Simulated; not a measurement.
# Mo(100) with 4 thermally displaced layers, 2x2: scattering by thermal displacements, part 3 of 3

Wanted: the phonon-limited resistivity of Mo at 180 K by the Landauer route.

unnamed code; plane-wave DFT, PBE, PAW files; ballistic transport by layer matching (Landauer), zero bias; PAW set soft_1.

So far. Step 3 (With 8 displaced layers): Over the solved energies the transmission per spin lies between 5.78 and 5.85, out of 6.59 channels of the lead on average (up to 6.66).

**4. With 12 displaced layers**

System of this step: Mo(100) with 12 thermally displaced layers, 2x2. The cell holds 88 atoms: 88 Mo. Cell: a = 6.294 Å, b = 6.294 Å, c = 34.617 Å, α = 90.0°, β = 90.0°, γ = 90.0°. It derives from Mo. Regions: lead, 40 atoms (40 Mo); scattering region, 48 atoms (48 Mo). The structure is stacked along c, and the current runs across the ab planes.

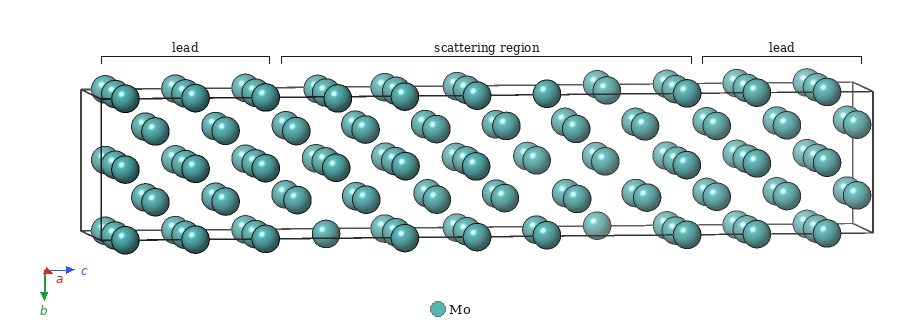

The cell of this step (molybdenum teal). Some periodic images of atoms are drawn too.

input.yaml reads:

```yaml
crystal:
  lattice:
    - [6.294, 0.0, 0.0]
    - [0.0, 6.294, 0.0]
    - [0.0, 0.0, 34.617]
  atoms:
    - { symbol: Mo, position: [0.0, 0.0, 0.0227272727] }
    - { symbol: Mo, position: [0.0, 0.5, 0.0227272727] }
    - { symbol: Mo, position: [0.5, 0.0, 0.0227272727] }
    - { symbol: Mo, position: [0.5, 0.5, 0.0227272727] }
    - { symbol: Mo, position: [0.25, 0.25, 0.0681818182] }
    - { symbol: Mo, position: [0.25, 0.75, 0.0681818182] }
    - { symbol: Mo, position: [0.75, 0.25, 0.0681818182] }
    - { symbol: Mo, position: [0.75, 0.75, 0.0681818182] }
    - { symbol: Mo, position: [0.0, 0.0, 0.1136363636] }
    - { symbol: Mo, position: [0.0, 0.5, 0.1136363636] }
    - { symbol: Mo, position: [0.5, 0.0, 0.1136363636] }
    - { symbol: Mo, position: [0.5, 0.5, 0.1136363636] }
    - { symbol: Mo, position: [0.25, 0.25, 0.1590909091] }
    - { symbol: Mo, position: [0.25, 0.75, 0.1590909091] }
    - { symbol: Mo, position: [0.75, 0.25, 0.1590909091] }
    - { symbol: Mo, position: [0.75, 0.75, 0.1590909091] }
    - { symbol: Mo, position: [0.0, 0.0, 0.2045454545] }
    - { symbol: Mo, position: [0.0, 0.5, 0.2045454545] }
    - { symbol: Mo, position: [0.5, 0.0, 0.2045454545] }
    - { symbol: Mo, position: [0.5, 0.5, 0.2045454545] }
    - { symbol: Mo, position: [0.2465547435, 0.2494174301, 0.250287906] }
    - { symbol: Mo, position: [0.2478672401, 0.7378935818, 0.2499172905] }
    - { symbol: Mo, position: [0.7514181809, 0.2568249894, 0.2506612186] }
    - { symbol: Mo, position: [0.7459498445, 0.7454450175, 0.2523006187] }
    - { symbol: Mo, position: [0.0047617909, 0.0115259001, 0.2978911544] }
    - { symbol: Mo, position: [0.9948515095, 0.5024246363, 0.2959788013] }
    - { symbol: Mo, position: [0.5035218381, 0.0034103828, 0.2956857457] }
    - { symbol: Mo, position: [0.5010958571, 0.4905442352, 0.2952652858] }
    - { symbol: Mo, position: [0.2452949642, 0.2507935121, 0.3403741028] }
    - { symbol: Mo, position: [0.2538925704, 0.7551547338, 0.341262311] }
    - { symbol: Mo, position: [0.7519897582, 0.2505849464, 0.3403966998] }
    - { symbol: Mo, position: [0.7489647352, 0.7468807236, 0.3413530437] }
    - { symbol: Mo, position: [8.88207e-05, 0.0036582716, 0.3848433355] }
    - { symbol: Mo, position: [0.0055871075, 0.4952000822, 0.3855234367] }
    - { symbol: Mo, position: [0.4987574213, 0.9964544211, 0.3866967553] }
    - { symbol: Mo, position: [0.4963865775, 0.4932693986, 0.3853958297] }
    - { symbol: Mo, position: [0.2582567762, 0.2502785334, 0.4304822396] }
    - { symbol: Mo, position: [0.250052722, 0.7402078776, 0.4338658867] }
    - { symbol: Mo, position: [0.7404059185, 0.2530129605, 0.4324402235] }
    - { symbol: Mo, position: [0.7408745872, 0.7518897466, 0.4329591922] }
    - { symbol: Mo, position: [0.002942617, 0.0016426679, 0.4783587276] }
    - { symbol: Mo, position: [0.0010126294, 0.5021172436, 0.4771277381] }
    - { symbol: Mo, position: [0.5039761774, 0.9940755358, 0.4781786994] }
    - { symbol: Mo, position: [0.4968199583, 0.4931361317, 0.477690662] }
    - { symbol: Mo, position: [0.2606543694, 0.2560521819, 0.5221372423] }
    - { symbol: Mo, position: [0.254393137, 0.747141501, 0.5225853639] }
    - { symbol: Mo, position: [0.7505634345, 0.2354169243, 0.5229465272] }
    - { symbol: Mo, position: [0.7435203044, 0.7456110233, 0.521040207] }
    - { symbol: Mo, position: [0.9904557615, 0.9940637027, 0.5691265048] }
    - { symbol: Mo, position: [0.0104849888, 0.4998413753, 0.5694310959] }
    - { symbol: Mo, position: [0.4983386762, 0.9879672772, 0.5683533597] }
    - { symbol: Mo, position: [0.5028046225, 0.4973025641, 0.5685276371] }
    - { symbol: Mo, position: [0.2536032994, 0.2445662701, 0.6119465017] }
    - { symbol: Mo, position: [0.2486075691, 0.7486717212, 0.6132328301] }
    - { symbol: Mo, position: [0.7562130938, 0.260859742, 0.6131596168] }
    - { symbol: Mo, position: [0.7543983418, 0.7559216131, 0.6144523902] }
    - { symbol: Mo, position: [0.0065922025, 0.9975503497, 0.6599374298] }
    - { symbol: Mo, position: [0.0127407825, 0.5050577523, 0.6583815981] }
    - { symbol: Mo, position: [0.5038245502, 0.0079446067, 0.6595131203] }
    - { symbol: Mo, position: [0.4964543197, 0.5097111531, 0.6576608678] }
    - { symbol: Mo, position: [0.2531682323, 0.2498982014, 0.703179607] }
    - { symbol: Mo, position: [0.2576744292, 0.75218938, 0.7032103501] }
    - { symbol: Mo, position: [0.7537868899, 0.2472837855, 0.7023681959] }
    - { symbol: Mo, position: [0.7456644758, 0.7516586227, 0.7052728552] }
    - { symbol: Mo, position: [0.0010419586, 0.0002842394, 0.7505377843] }
    - { symbol: Mo, position: [0.9986722526, 0.5074069926, 0.7501700827] }
    - { symbol: Mo, position: [0.5018497525, 0.0034034398, 0.7487903385] }
    - { symbol: Mo, position: [0.4955365838, 0.5096198902, 0.7503836757] }
    - { symbol: Mo, position: [0.25, 0.25, 0.7954545455] }
    - { symbol: Mo, position: [0.25, 0.75, 0.7954545455] }
    - { symbol: Mo, position: [0.75, 0.25, 0.7954545455] }
    - { symbol: Mo, position: [0.75, 0.75, 0.7954545455] }
    - { symbol: Mo, position: [0.0, 0.0, 0.8409090909] }
    - { symbol: Mo, position: [0.0, 0.5, 0.8409090909] }
    - { symbol: Mo, position: [0.5, 0.0, 0.8409090909] }
    - { symbol: Mo, position: [0.5, 0.5, 0.8409090909] }
    - { symbol: Mo, position: [0.25, 0.25, 0.8863636364] }
    - { symbol: Mo, position: [0.25, 0.75, 0.8863636364] }
    - { symbol: Mo, position: [0.75, 0.25, 0.8863636364] }
    - { symbol: Mo, position: [0.75, 0.75, 0.8863636364] }
    - { symbol: Mo, position: [0.0, 0.0, 0.9318181818] }
    - { symbol: Mo, position: [0.0, 0.5, 0.9318181818] }
    - { symbol: Mo, position: [0.5, 0.0, 0.9318181818] }
    - { symbol: Mo, position: [0.5, 0.5, 0.9318181818] }
    - { symbol: Mo, position: [0.25, 0.25, 0.9772727273] }
    - { symbol: Mo, position: [0.25, 0.75, 0.9772727273] }
    - { symbol: Mo, position: [0.75, 0.25, 0.9772727273] }
    - { symbol: Mo, position: [0.75, 0.75, 0.9772727273] }
kpoints:
  mp_grid: { grid: [4, 4, 1] }
hamiltonian:
  xc: pbe
  pseudopotentials: { kind: paw, paw: { folder: soft_1 } }
scf:
  occupations: { method: fermi_dirac, width: 0.1 }
output:
  transmission: { leads: [[0, 4]], kmesh: [8, 8], e_range: [-0.05, 0.05], de: 0.05 }
  write_potential: true
  write_density: true
  volumetric_format: npy
```

Launch:

```
dft run input.yaml --threads 4 --pin off --max-ram 15360MiB --backend cpu --events-out ev --progress --plain --runs-dir out
```

Numbers of over 12 decimals in the logs are rounded to 6 here.

The log of the run:

```text
[...]
Crystal: 88 atoms, lattice volume = 1371.333 Å³
Basis set: ecut = 420 eV, 26839 PW (Γ)
Bands: 740, of which v1, the nominal top of the filled ones, is band 616 counted from 1 (615 counted from 0)
Symmetry: 1 space group operations
[...]
k-points: 10 of 16 (time reversal used)
[...]
SCF iter   1: F=—  HF=-436186.273135 eV  |F-HF|=—  |Δ(HF+E_count)|=         —  Δρ=1.06e-1  dr2=1.56e2  ethr=3.10e-3  ⟨swp⟩=4.5  Hψ=27268  notcnv=0
[...]
SCF iter   8: F=-436131.942584 eV  HF=-436131.942584 eV  |F-HF|=2.57e-8  |Δ(HF+E_count)|=   1.00e-8  Δρ=9.27e-7  dr2=3.19e-8  ethr=8.12e-12  ⟨swp⟩=6.6  Hψ=16805  notcnv=0
SCF 1 converged in 8 iterations: F = -436131.942584 eV  dr2 = 3.19e-8
[...]
transmission: 234 of 2312 steps passed
transmission: 465 of 2312 steps passed
[...]
transmission: 2312 of 2312 steps passed
SCF converged after 8 iterations
Free energy (F): -436131.942584 eV
[...]
Internal energy: -436129.777734 eV  (E = F + TS)
E sigma→0 (E₀):  -436130.860159 eV
Entropy (-TS):   -2.164849 eV (-24.601 meV/atom)
Fermi energy:    21.132475 eV
[...]
--- Band table (eV; the first three rows and the last of 10) ---
  k-point 0: bands = [... 612 lower, 21.1063, 21.1189, 21.1226, 21.1268, 21.1334, 21.1550, 21.3099, 21.3197, ... 120 higher]
  k-point 1: bands = [... 612 lower, 21.0808, 21.0957, 21.1021, 21.1066, 21.1119, 21.1268, 21.1501, 21.1647, ... 120 higher]
  k-point 2: bands = [... 612 lower, 21.0593, 21.0680, 21.1008, 21.1070, 21.1829, 21.2127, 21.3149, 21.3337, ... 120 higher]
  k-point 9: bands = [... 612 lower, 20.3480, 20.3679, 20.4024, 20.4203, 21.4126, 21.4386, 21.4656, 21.4761, ... 120 higher]
--- Transmission ---
  basis      : 349 plane waves across, 68 finite elements along
  points     : 34, standing for a mesh of 8 x 8
[...]
channels       : 6.593750e0 a spin
[...]
slowest decay  : 0.0447 /Å at (0.5000, 0.3750)
  junction   : crystal 0 to crystal 0, 0.70 to 33.74 Å
    transmission   : 5.620063e0 a spin
[...]
```

Run time: 28 min. Hardware: 4 threads of Arm Neoverse V1, shared host; peak memory 8.1 GiB; 1.8 h of CPU time.

Numbers from this step:

```yaml
free_energy: -436131.9426 eV
energy_at_zero_smearing: -436130.8602 eV
fermi_energy: 21.13 eV
transmission_per_spin_nearest_the_fermi_level: 5.620
step_of_the_lead_s_potential: 3.6 meV
```

Per spin. The transmission, zone mean by energy, zero at the Fermi level:

| energy (eV) | transmission, zone mean |
| --- | --- |
| -0.0500 | 5.59 |
| 0.0000 | 5.62 |
| 0.0500 | 5.76 |

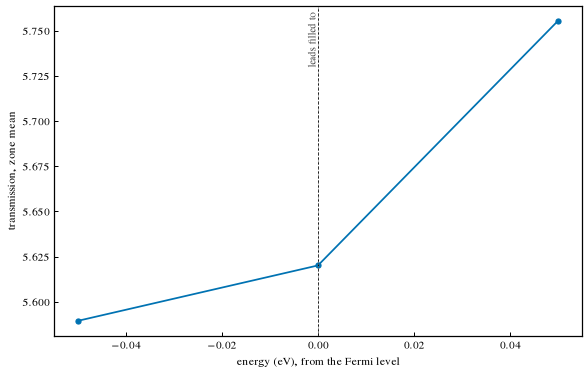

Transmission, zone mean, plotted against energy.

Over the solved energies the transmission per spin lies between 5.59 and 5.76, out of 6.64 channels of the lead on average (up to 6.78).

**5. The fit**

This step: plane-wave DFT, PBE, PAW files; ballistic transport by layer matching (Landauer), zero bias; resistivity from the slope of the area resistance; PAW set soft_1.

This step gave:

* resistivity: 8.042 µΩ cm
* intercept: -0.01173 fΩ m²
* scatter about the fit: 0.009227 fΩ m²

Resistance, by row:

| run | length (Å) | T | channels N | RA (fΩ m²) |
| --- | --- | --- | --- | --- |
| n4 | 6.294 | 6.464 | 6.74 | 0.03236 |
| n8 | 12.59 | 5.824 | 6.594 | 0.1026 |
| n12 | 18.88 | 5.655 | 6.635 | 0.1336 |

The area resistance by length of the displaced region:

| length of the displaced region (Å) | area resistance (fΩ m²) |
| --- | --- |
| 6.29 | 0.0324 |
| 12.59 | 0.103 |
| 18.88 | 0.134 |

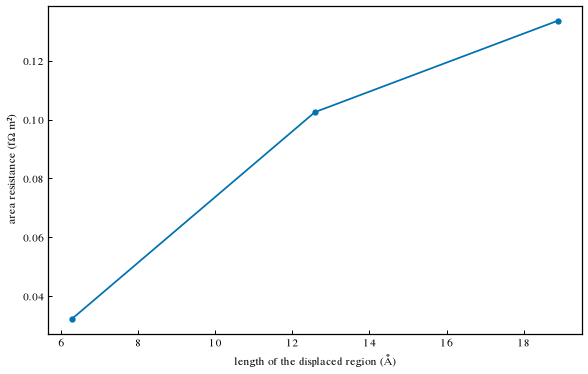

Area resistance against length of the displaced region.

The area resistance goes from 0.032 to 0.13 fΩ m² between 6.3 and 18.9 Å, a slope of 8.0 µΩ cm.

By hand from the end points: (0.1336 − 0.03236) fΩ m² / (18.88 − 6.29) Å = 8.0 µΩ cm, since 1 fΩ m² per Å is 1000 µΩ cm.

**6. What came out**

| Item | Value |
| --- | --- |
| resistivity from the slope | 8.04 µΩ cm |
| area resistance over 6.29 Å | 0.0324 fΩ m² |
| area resistance over 12.6 Å | 0.103 fΩ m² |
| area resistance over 18.9 Å | 0.134 fΩ m² |

What this shows: The slope gives 8.0 µΩ cm. The points scatter by 0.0092 fΩ m² about the line, with one random draw a length in a 2x2 cell, so the slope is a rough value. The mean square of the displacements drawn is 0.75, 0.94 and 0.81 of the nominal one at the three lengths; with each resistance scaled back by that, the slope is 9.7 µΩ cm, the value used below. The lead's own channel count moves between the runs (6.74, 6.59 and 6.64), which shifts RA and the slope too. Read with a model of isotropic scattering on a spherical Fermi surface and the lead's 1.3×10¹⁵ S/m², this slope means a mean free path near 66 Å; over these lengths the model's slope is 1.12 times its bulk resistivity, which would be 8.6 µΩ cm. Uncorrelated displacements put too much weight on short waves, which scatter strongly; with the sideways repeat of a small cell, one draw and three short lengths, the method is good to a factor of two or three.

[Logs are printed without paths, hosts, clocks, repeated set-up lines and the standing remarks that a program may print on its own settings, such as how far it seeks lower states.]

[Hosts, paths, dates, database ids (printed as entryN), source tags and the programs' standing remarks are cut or masked in the printed files.]
